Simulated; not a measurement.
## Geometry relaxation, with input and output: AlGa2P3

AlGa2P3 (6 atoms in the cell), computed with DFT PBE, scalar-relativistic, plane waves, PAW, no spin polarisation.

The structure was made by a generator, so it may or may not be a known phase.

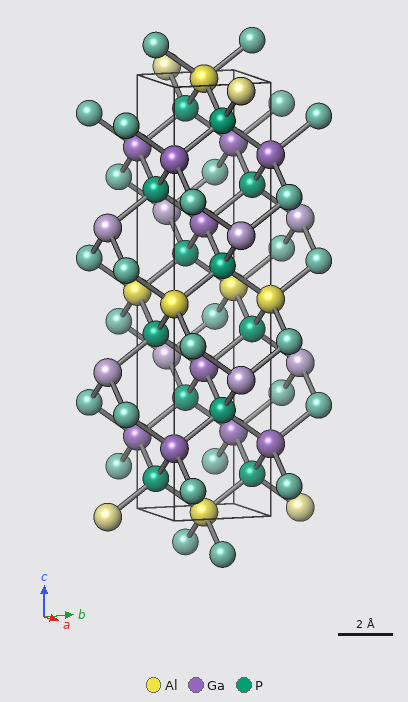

*The structure as given in the input (ball-and-stick view of the cell 2 times as large as that of the calculation, set on its symmetry axes, seen slightly off an axis; neighbours outside the cell are drawn fainter).*

Near neighbours in the crystal (not all of them lie inside the picture): Al has 4 P at 2.36 Å; Ga has 4 P at 2.36 Å; P has 2 Al at 2.36 Å and 2 Ga at 2.36 Å; P has 4 Ga at 2.36 Å.

## Input
```yaml
crystal:
  lattice:
    - [-1.9276607457, 1.9276607457, 8.1742455181]
    - [1.9276607457, -1.9276607457, 8.1742455181]
    - [1.9276607457, 1.9276607457, -8.1742455181]
  atoms:
    - { symbol: Al, position: [0.5, 0.5, 0.0] }
    - { symbol: Ga, position: [0.8333252402, 0.8333252402, 0.0] }
    - { symbol: Ga, position: [0.1666747598, 0.1666747598, 0.0] }
    - { symbol: P, position: [0.4170358245, 0.9170358245, 0.5] }
    - { symbol: P, position: [0.0829641755, 0.5829641755, 0.5] }
    - { symbol: P, position: [0.75, 0.25, 0.5] }
basis:
  ecutwfc: 420
kpoints:
  mp_grid: { grid: [10, 10, 10] }
hamiltonian:
  xc: pbe
scf:
  occupations: { method: gaussian, width: 0.02 }
output:
  forces: true
  stress: true
  eigenvalues: true
  write_density: true
  write_potential: true
  elf: true
  volumetric_format: npy
relax:
  adjacent_minimum: "off"
  f_tol: 0.01
  max_steps: 30
  cell: { stress_tol: 0.1, fix: [volume] }
```

Run on 1 thread of AMD EPYC (Zen 5), 192 GiB of memory available, shared host.

Launch command:
```bash
dft run input.yaml --threads 1 --pin off --max-ram 2560MiB --backend cpu --events-out ev --progress --plain --runs-dir out
```

## The program's output
```
basis.fft_grid_basis auto: the FFT boxes are laid along the combinations [[1, -1, 0], [0, 1, 0], [1, 0, 1]] of the cell's own vectors, 5.452, 8.617 and 3.855 Å long. The dense box has 40×60×27 points. Along the cell's own vectors, as sized, it would have 60×60×60, 3.33 times as many. Of the 8 symmetry operations that the crystal satisfies within crystal.symmetry.tolerance (time reversal apart; of a slab, those that keep its plane) the dense box along the cell's own vectors carries 8, and the one as laid loses 7 of those. basis.fft_grid_basis: typed keeps the cell's own vectors: state it where this run's energies or levels are differenced outside the engine with another run's, or held beside a run that keeps those vectors. Those combinations have planes normal to reciprocal vector 3, as the cell's own vectors have. Each planar average written beside output.write_density, output.write_potential has a row for each plane of the box: 27. The volumetric files lie along those combinations, not along the cell's own vectors: a cube or XSF file states them, and fields.json those of NumPy files.
Engine: dft, x86_64-unknown-linux-gnu
Pseudopotentials: kind: paw
Pseudopotential: Al, paw, valence charge 3, recommended cutoff 420 eV (normal), Al.paw
Pseudopotential: Ga, paw, valence charge 13, recommended cutoff 420 eV (normal), Ga.paw
Pseudopotential: P, paw, valence charge 5, recommended cutoff 420 eV (normal), P.paw
Functional definition: PBE
  parameter kappa = 0.804
  parameter beta = 0.06672455060314922
  exchange = pbe_x(kappa = kappa, mu = beta*pi^2/3)
  correlation = pbe_c(beta = beta)
Crystal: 6 atoms, lattice volume = 121.498 Å³
Basis set: ecut = 420 eV, 2359 PW (Γ), FFT grids on a1−a2, a2, a1+a3, exchange–correlation on 80×120×54 points (8 copies of the dense FFT grid, shifted against one another)
Bands: 28, of which v1, the nominal top of the filled ones, is band 22 counted from 1 (21 counted from 0)
Symmetry: 8 space group operations
Space group: I-4m2 (ITA 119), of the structure as read, at distance tolerance 5.0e-5 Å
k-points: 102 of 1000 (time reversal used)
Non-local potential: Al, projectors of the file, l = 0: 2, l = 1: 2, l = 2: 1
Non-local potential: Ga, projectors of the file, l = 0: 2, l = 1: 2, l = 2: 3, l = 3: 1
Non-local potential: P, projectors of the file, l = 0: 2, l = 1: 2, l = 2: 2
PAW form: soft (Blöchl's): semilocal exchange-correlation on the pseudo side does not see the compensation charge
PAW one-centre angular grid: Al, 110 points (default); XC on 64 Gauss nodes
PAW one-centre angular grid: Ga, 590 points (default); XC on 64 Gauss nodes
PAW one-centre angular grid: P, 110 points (default); XC on 64 Gauss nodes
Initial density: superposition of atomic densities (neutral atoms: chi_scale 0, normalization atom), corrected by the library's trained network
Initial wavefunctions: pseudopotential atomic-orbital guess
Functional: x = pbe(κ = 0.804, μ = 0.2195149727645171), c = pbe(β = 0.06672455060314922)
SCF iter   1: F=—  HF=-10373.527065 eV  |F-HF|=—  |Δ(HF+E_count)|=         —  Δρ=1.47e-3  dr2=5.41e-3  ethr=1.77e-3  ⟨swp⟩=7.9  Hψ=15328  notcnv=0
preconditioner: auto → Resta (q_TF=auto, 2.303 Å⁻¹)  ε∞=4.0  [insulator: Δε(μ)=1.601 eV  Ē_g=12.949 eV  σ=0.020 eV  W_gap=1.00  n_scr=20 (ndim 8)  ℏωp=22.3 eV  f_vac=0.001  D(μ)=0.00/eV (n_scr^D=0)  ε∞_Penn≈4.0]
SCF iter   2: F=—  HF=-10373.521722 eV  |F-HF|=—  |Δ(HF+E_count)|=   5.34e-3  Δρ=1.02e-3  dr2=1.15e-3  ethr=1.23e-5  ⟨swp⟩=2.9  Hψ=6923  notcnv=0  defer=172
SCF iter   3: F=—  HF=-10373.521585 eV  |F-HF|=—  |Δ(HF+E_count)|=   1.36e-4  Δρ=3.89e-4  dr2=2.85e-4  ethr=2.60e-6  ⟨swp⟩=2.3  Hψ=4830  notcnv=0  defer=172
SCF iter   4: F=—  HF=-10373.521629 eV  |F-HF|=—  |Δ(HF+E_count)|=   4.41e-5  Δρ=1.50e-4  dr2=3.97e-5  ethr=6.47e-7  ⟨swp⟩=3.0  Hψ=5032  notcnv=0  defer=172
SCF iter   5: F=—  HF=-10373.521652 eV  |F-HF|=—  |Δ(HF+E_count)|=   2.25e-5  Δρ=4.94e-5  dr2=3.57e-6  ethr=9.02e-8  ⟨swp⟩=3.0  Hψ=4979  notcnv=0  defer=172
SCF iter   6: F=—  HF=-10373.521658 eV  |F-HF|=—  |Δ(HF+E_count)|=   6.13e-6  Δρ=1.21e-5  dr2=3.52e-7  ethr=8.10e-9  ⟨swp⟩=2.0  Hψ=3917  notcnv=0  defer=172
SCF iter   7: F=-10373.521658 eV  HF=-10373.521658 eV  |F-HF|=6.45e-9  |Δ(HF+E_count)|=   1.63e-7  Δρ=4.17e-6  dr2=1.43e-8  ethr=2.27e-10  ⟨swp⟩=15.2  Hψ=23198  notcnv=0
SCF 1 converged in 7 iterations: F = -10373.521658 eV  dr2 = 1.43e-8
  greatest PAW one-centre occupation: 0.994 electrons in one spin orbital (limit 2), on the Ga atom at site 2 (counted from 0), in its partial waves of l = 2
relax step   1: F+E_penalty+E_count = -10373.52165818 eV  Δ(F+E_penalty+E_count) = +0.000e0 eV  max|allowed force component| = 1.639e-2 eV/Å  Δτ_max = 0.0000 Å  P = +2.581 GPa  Ω = 121.498 Å³  fix = [volume]  reactions: volume +2.581 GPa  (7 SCF iters, dr2 threshold 1.00e-7 eV, accepted)
Basis set: ecut = 420 eV, 2375 PW (Γ), FFT grids on a1−a2, a2, a1+a3, exchange–correlation on 80×120×54 points (8 copies of the dense FFT grid, shifted against one another)
Initial density: handed on by an earlier stage of this run
Initial wavefunctions: those handed on with the density
iter 1 solved again at ethr=1.82e-8 eV; its pass at ethr=3.10e-3 eV (dr2=8.00e-6 eV) is discarded
SCF iter   1: F=—  HF=-10373.521692 eV  |F-HF|=—  |Δ(HF+E_count)|=         —  Δρ=8.22e-5  dr2=8.40e-6  ethr=1.82e-8  ⟨swp⟩=3.0  Hψ=15679  notcnv=0
preconditioner: auto → Resta (q_TF=auto, 2.303 Å⁻¹)  ε∞=4.0  [insulator: Δε(μ)=1.614 eV  Ē_g=12.943 eV  σ=0.020 eV  W_gap=1.00  n_scr=20 (ndim 8)  ℏωp=22.3 eV  f_vac=0.000  D(μ)=0.00/eV (n_scr^D=0)  ε∞_Penn≈4.0]
SCF iter   2: F=—  HF=-10373.521683 eV  |F-HF|=—  |Δ(HF+E_count)|=   8.94e-6  Δρ=4.06e-5  dr2=1.17e-6  ethr=1.82e-8  ⟨swp⟩=2.0  Hψ=3418  notcnv=0
SCF iter   3: F=—  HF=-10373.521683 eV  |F-HF|=—  |Δ(HF+E_count)|=   2.75e-8  Δρ=1.21e-5  dr2=1.34e-7  ethr=2.66e-9  ⟨swp⟩=2.4  Hψ=3662  notcnv=0
SCF iter   4: F=—  HF=-10373.521683 eV  |F-HF|=—  |Δ(HF+E_count)|=   1.96e-8  Δρ=4.02e-6  dr2=1.57e-8  ethr=3.82e-11  ⟨swp⟩=9.5  Hψ=21993  notcnv=0
SCF iter   5: F=-10373.521683 eV  HF=-10373.521683 eV  |F-HF|=8.73e-10  |Δ(HF+E_count)|=   1.33e-8  Δρ=1.27e-6  dr2=1.94e-9  ethr=3.57e-11  ⟨swp⟩=8.1  Hψ=17233  notcnv=0
SCF 2 converged in 5 iterations: F = -10373.521683 eV  dr2 = 1.94e-9
relax step   2: F+E_penalty+E_count = -10373.52168297 eV  Δ(F+E_penalty+E_count) = -2.478e-5 eV  max|allowed force component| = 1.849e-3 eV/Å  Δτ_max = 0.0013 Å  P = +2.580 GPa  Ω = 121.498 Å³  energy of the carried Pulay correction = +2.869e-17 eV  fix = [volume]  reactions: volume +2.580 GPa  (5 SCF iters, dr2 threshold 1.68e-8 eV, accepted)
Initial wavefunctions: pseudopotential atomic-orbital guess (no wavefunctions were taken with the density)
iter 1 solved again at ethr=7.01e-7 eV; its pass at ethr=3.10e-3 eV (dr2=3.08e-4 eV) is discarded
SCF iter   1: F=—  HF=-10373.521551 eV  |F-HF|=—  |Δ(HF+E_count)|=         —  Δρ=7.56e-5  dr2=1.48e-7  ethr=7.01e-7  ⟨swp⟩=3.2  Hψ=22364  notcnv=0
eigensolver tolerance schedule: the retry pair's looser diagonalisation over-reported the residual by 2085.11 of it (diagonalisation noise at 0.89 of the residual, at the tolerance the schedule requests for it); recorded, not acted on — ethr = c·dr2/N_el stays at c = 1.0e-1
SCF iter   2: F=—  HF=-10373.521644 eV  |F-HF|=—  |Δ(HF+E_count)|=   9.34e-5  Δρ=3.82e-5  dr2=3.88e-8  ethr=3.36e-10  ⟨swp⟩=3.0  Hψ=5890  notcnv=0
SCF iter   3: F=—  HF=-10373.521679 eV  |F-HF|=—  |Δ(HF+E_count)|=   3.43e-5  Δρ=3.81e-6  dr2=6.29e-9  ethr=8.83e-11  ⟨swp⟩=2.0  Hψ=5117  notcnv=0
SCF iter   4: F=—  HF=-10373.521679 eV  |F-HF|=—  |Δ(HF+E_count)|=   1.89e-7  Δρ=4.96e-7  dr2=2.56e-10  ethr=1.43e-11  ⟨swp⟩=2.0  Hψ=5083  notcnv=0
SCF iter   5: F=-10373.521679 eV  HF=-10373.521679 eV  |F-HF|=3.64e-11  |Δ(HF+E_count)|=   1.98e-9  Δρ=1.82e-7  dr2=5.30e-11  ethr=1.00e-12  ⟨swp⟩=8.1  Hψ=15969  notcnv=0
SCF 3 converged in 5 iterations: F = -10373.521679 eV  dr2 = 5.30e-11
relax step   3: F+E_penalty+E_count = -10373.52167871 eV  Δ(F+E_penalty+E_count) = +4.259e-6 eV  max|allowed force component| = 1.862e-3 eV/Å  Δτ_max = 0.0000 Å  P = +2.580 GPa  Ω = 121.498 Å³  fix = [volume]  reactions: volume +2.580 GPa  stress off target by 5.34e-3 GPa on what of the cell is left free  SCF on the basis re-selected at this cell (its energy is not comparable with the rows above)  (5 SCF iters)
```

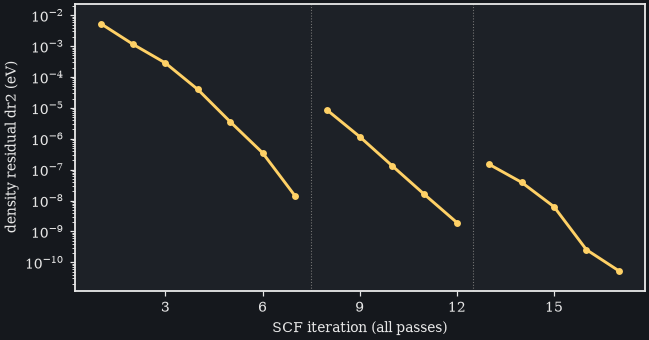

*Convergence of the self-consistent field: density residual dr2 against the SCF iteration. The dotted lines part the SCF passes of the relaxation: geometry steps, rejected trials and re-solves on a re-selected basis.*

The passes take 7, 5 and 5 iterations.

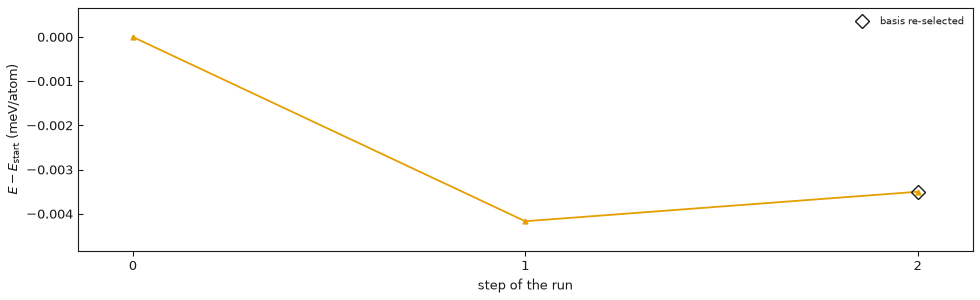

*Progress of the relaxation, step by step (the first geometry is step 0 here and step 1 in the log).*

Over 1 geometry step the energy falls by next to nothing (0.0 meV per atom). The largest force component goes from 0.016 to 0.0019 eV/Å. The pressure goes from 2.58 to 2.58 GPa. The atoms keep their places relative to the cell (all moves are under 0.005 Å). The space group stays I-4m2 (No. 119). A last SCF at the same geometry on a re-selected plane-wave basis shifts the energy by +0.0 meV per atom.

```
basis re-selected at this cell: Δ(F+E_penalty+E_count) = +4.259e-6 eV, ΔP = +0.000 GPa vs the last step (what re-selecting the basis moved, of the pressure what is left beyond the Pulay correction that the steps carried, after the strain that the cell walked since its last selection, with what the two solves' SCF thresholds leave and, on support functions, any second-order correction that the steps lacked; it is no measure of the basis error at this ecutwfc). This SCF's stress stands 5.34e-3 GPa from its target on what of the cell is left free (relax.cell.stress_tol is 1.00e-1 GPa) and its largest allowed force component is 1.86e-3 eV/Å (relax.f_tol is 1.00e-2 eV/Å): within both
SCF converged after 5 iterations
Free energy (F): -10373.521679 eV
Harris-Foulkes:  -10373.521679 eV  (|F-HF|=3.64e-11)
Internal energy: -10373.521679 eV  (E = F + TS)
E sigma→0 (E₀):  -10373.521679 eV
Fermi energy:    7.221044 eV
--- Per-component energies (eV) ---
  E_band       = -121.943031
  E_kinetic    = 466.674811
  E_local      = -5053.849356  (includes V_loc(G=0)·N_el)
  E_nonlocal   = 962.550419
  E_hartree    = 2340.266628
  E_xc         = -363.173856
  E_vxc        = -328.215408  (∫ρ·V_xc dr)
  E_paw        = -6153.856655  (= ΣΔE_a)
  E_vpaw       = -849.636829  (= ΣTr[D̂ρ^β])
  E_aug_tail   = -0.000215  (compensation charges beyond the density's cutoff)
  E_ewald      = -2572.133455
  E_smearing   = -0.000000  (= −TS)
  E_closure    = 0.000000  (closes the sum)
  Σ components = -10373.521679   (vs F -10373.521679, Δ=0.00e0)
--- Forces (eV/Å), atoms counted from 1 ---
  atom   1  Al    -0.00000000     0.00000000    -0.00000000
  atom   2  Ga    -0.00000000     0.00000000     0.00164558
  atom   3  Ga    -0.00000000     0.00000000    -0.00164558
  atom   4  P      0.00000000     0.00000000    -0.00186213
  atom   5  P      0.00000000     0.00000000     0.00186213
  atom   6  P      0.00000000    -0.00000000     0.00000000
  max |Σ_I F_I| component: 1.39e-17 eV/Å
--- Stress (GPa, compression-positive) ---
        2.577312       0.000000      -0.000000
        0.000000       2.577312      -0.000000
       -0.000000       0.000000       2.585321
  P = ⅓ Tr σ = 2.5800 GPa (25.800 kbar)
--- Band table (eV; the first three rows and the last of 102) ---
  k-point 0: bands = ["-8.0640", "-8.0020", "-7.9560", "-7.9560", "-7.9234", "-7.9234", "-7.8986", "-7.8814", "-7.8667", "-7.8558", "-5.7717", "-4.1767", "-3.9562", "1.4515", "1.9924", "4.2859", "4.2859", "4.4164", "4.4164", "6.3885", "6.4142", "6.4142", "8.2043", "8.2872", "8.8579", "9.4001", "9.5334", "10.5248"]
  k-point 1: bands = ["-8.0594", "-7.9978", "-7.9656", "-7.9541", "-7.9291", "-7.9258", "-7.8941", "-7.8796", "-7.8681", "-7.8585", "-5.6058", "-4.0666", "-3.8504", "1.2550", "1.7852", "3.8347", "3.9408", "4.3336", "4.4663", "5.4346", "5.9973", "6.0126", "8.9552", "9.1500", "9.6293", "9.9660", "10.1351", "10.2070"]
  k-point 2: bands = ["-8.0533", "-7.9899", "-7.9849", "-7.9465", "-7.9370", "-7.9285", "-7.8849", "-7.8782", "-7.8703", "-7.8655", "-5.1241", "-3.7680", "-3.5726", "0.8036", "1.3213", "3.0851", "3.1265", "3.8439", "4.5697", "4.6500", "5.2336", "5.2418", "9.1569", "10.1732", "10.3550", "10.9332", "11.1657", "11.3002"]
  k-point 101: bands = ["-8.0621", "-8.0053", "-7.9563", "-7.9563", "-7.9231", "-7.9231", "-7.8993", "-7.8804", "-7.8667", "-7.8558", "-5.4477", "-5.1636", "-2.9903", "0.1388", "3.9182", "3.9182", "4.1144", "4.6149", "5.3902", "5.3902", "5.6095", "5.6095", "8.0377", "8.4000", "9.3267", "9.5702", "10.4420", "10.6580"]
--- Relaxed structure (2 steps of the walk, 2 accepted, 1 SCFs on fresh bases) ---
  F+E_penalty+E_count = -10373.52167871 eV   max|allowed force component| = 1.862e-3 eV/Å   (the final SCF, on the basis selected at the relaxed cell)
  cell:  # Å, volume = 121.4979 Å³
    - [-1.9279944343369735, 1.9279944343369735, 8.171416239392872]
    - [1.9279944343369735, -1.9279944343369735, 8.171416239392872]
    - [1.9279944343369735, 1.9279944343369735, -8.171416239392872]
  atoms:
    - { symbol: Al, position: [0.5, 0.5, -1.1710141977243384e-35] }
    - { symbol: Ga, position: [0.8332890907210277, 0.8332890907210277, -4.761437113765135e-35] }
    - { symbol: Ga, position: [0.1667109092789722, 0.1667109092789722, -4.449418380641802e-35] }
    - { symbol: P, position: [0.41695889826704324, 0.9169588982670432, 0.5] }
    - { symbol: P, position: [0.08304110173295673, 0.5830411017329568, 0.5] }
    - { symbol: P, position: [0.75, 0.25, 0.5] }
```

## Trajectory as extended XYZ (Å, eV, eV/Å), 3 frames, from step=1 to step=3
```
6
Lattice="-1.9277 1.9277 8.1742 1.9277 -1.9277 8.1742 1.9277 1.9277 -8.1742" Properties=species:S:1:pos:R:3:forces:R:3 step=1 energy=-10373.52166 pressure_GPa=2.58
Al    0.0000    0.0000    8.1742    0.0000   0.0000   0.0000
Ga    0.0000    0.0000   13.6236    0.0000   0.0000   0.0005
Ga    0.0000    0.0000    2.7249    0.0000   0.0000  -0.0005
P     1.9277    0.0000    6.8179    0.0000   0.0000  -0.0164
P     1.9277    0.0000    1.3563    0.0000   0.0000   0.0164
P     0.0000    1.9277    4.0871    0.0000   0.0000   0.0000
6
Lattice="-1.9280 1.9280 8.1714 1.9280 -1.9280 8.1714 1.9280 1.9280 -8.1714" Properties=species:S:1:pos:R:3:forces:R:3 step=2 energy=-10373.52168 pressure_GPa=2.58
Al    0.0000    0.0000    8.1714    0.0000   0.0000   0.0000
Ga    0.0000    0.0000   13.6183    0.0000   0.0000   0.0016
Ga    0.0000    0.0000    2.7245    0.0000   0.0000  -0.0016
P     1.9280    0.0000    6.8143    0.0000   0.0000  -0.0018
P     1.9280    0.0000    1.3571    0.0000   0.0000   0.0018
P     0.0000    1.9280    4.0857    0.0000   0.0000   0.0000
6
Lattice="-1.9280 1.9280 8.1714 1.9280 -1.9280 8.1714 1.9280 1.9280 -8.1714" Properties=species:S:1:pos:R:3:forces:R:3 step=3 energy=-10373.52168 pressure_GPa=2.58
Al    0.0000    0.0000    8.1714    0.0000   0.0000   0.0000
Ga    0.0000    0.0000   13.6183    0.0000   0.0000   0.0016
Ga    0.0000    0.0000    2.7245    0.0000   0.0000  -0.0016
P     1.9280    0.0000    6.8143    0.0000   0.0000  -0.0019
P     1.9280    0.0000    1.3571    0.0000   0.0000   0.0019
P     0.0000    1.9280    4.0857    0.0000   0.0000   0.0000
```

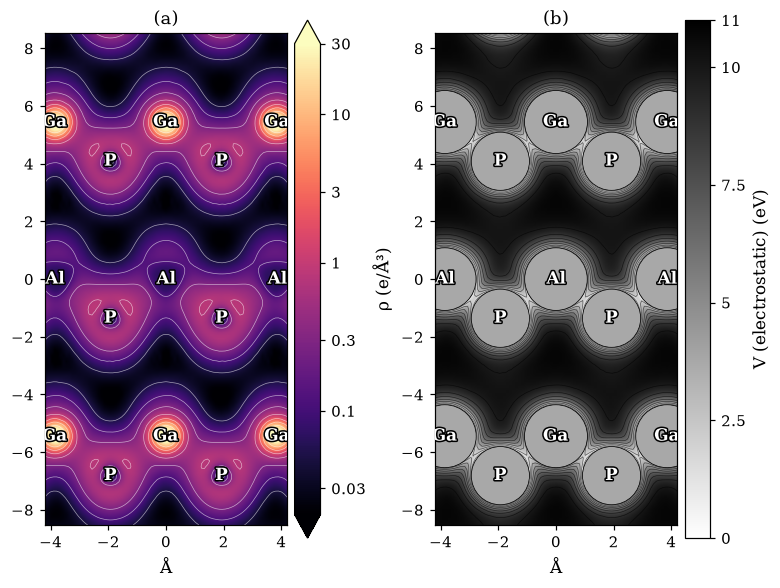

*(a) valence pseudo-density; (b) electrostatic potential energy of an electron on the (010) plane of the conventional cell. Grey discs, where drawn, cover atomic cores.*

Atoms in the plane: Al, Ga and P. Al–P (2.36 Å): ρ is about 0.53 e/Å³ halfway. Ga–P (2.36 Å): ρ is about 0.55 e/Å³ halfway. Away from the nuclei the density in this plane falls to 0.01 e/Å³ at its lowest. Outside the cores the potential energy rises away from the atoms and is highest about 2.3 Å from the nearest atoms; outside the discs it spans about 10 eV, and its zero is arbitrary. In a PAW calculation such maps are meaningful between the atoms, not at the nuclei.

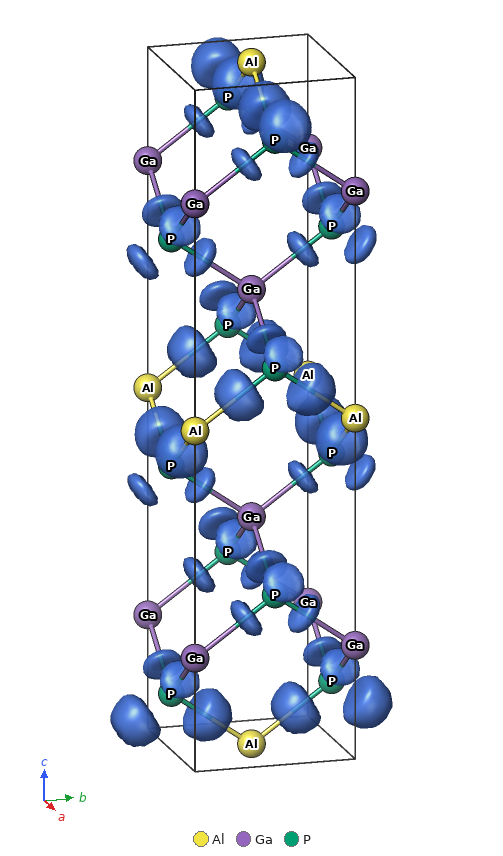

*Isosurface of the electron localisation function at 0.85 (blue), seen slightly off an axis. Only the valence region is drawn (cores and ρ < 0.01 e/Å³ removed). Sticks mark near contacts. The outline is the cell set on symmetry axes.*

The ELF exceeds this value in eight regions between bonded Al–P atoms (shared pairs) and 16 lobes of the valence shell of P pointing towards Ga, counted in one cell of 12 atoms. Profiles from the grid: Al–P (2.36 Å): the ELF peaks at about 0.95 between the atoms (a covalent bond). Ga–P (2.36 Å): the ELF is about 0.75 at the midpoint.

## Summary

| quantity | value |
| --- | --- |
| outcome | converged |
| space group (tolerance 0.01 Å) | I-4m2 (119) |
| electrons treated | 44 |
| free energy | −10373.5217 eV |
| Fermi energy | 7.221 eV |
| gap on the k-point mesh | 1.61 eV |
| pressure | 2.58 GPa |
| final volume | 121.50 Å³ |
| largest force (length of the vector) at the end | 0.002 eV/Å |
| final cell | a = 8.614 Å, b = 8.614 Å, c = 8.614 Å, α = 154.13°, β = 154.13°, γ = 36.91° |
| wall time | 57 s |
| peak memory | 0.62 GiB |
